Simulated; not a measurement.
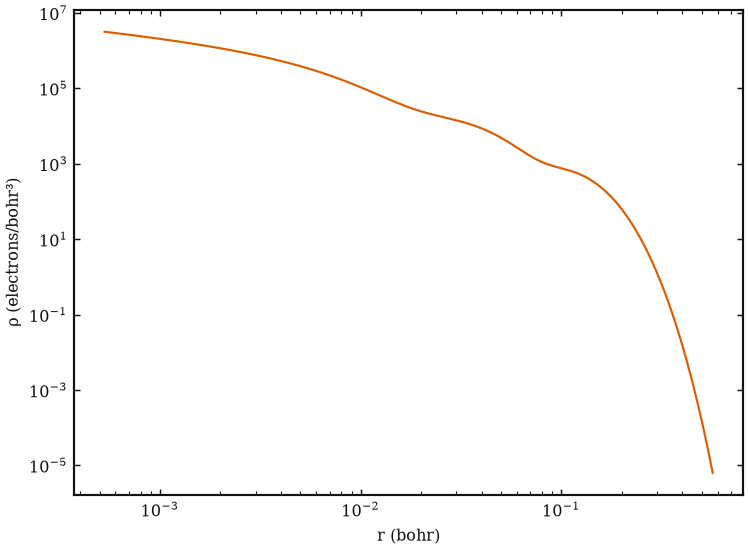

The americium ion Am⁷⁴⁺ in the configuration [Ar] 3d3 (high spin). The calculation used the in-house radial solver at this level: scalar-relativistic Kohn-Sham, PBEsol, spin-polarised, spherical densities, finite nucleus.

The plot shows the electron density ρ(r) on a logarithmic scale.

Read the plot.

The density falls from 3.2×10⁶ electrons/bohr³ at the inner end (r = 0.00053 bohr) to 0.001 at r = 0.460 bohr, a common measure of the size of an atom or ion. The steps in the slope mark the shells; the radial density has its minima at 0.017 and 0.084 bohr.

Cost: the run behind this took 0.15 s (wall time) on one thread (processor not recorded).
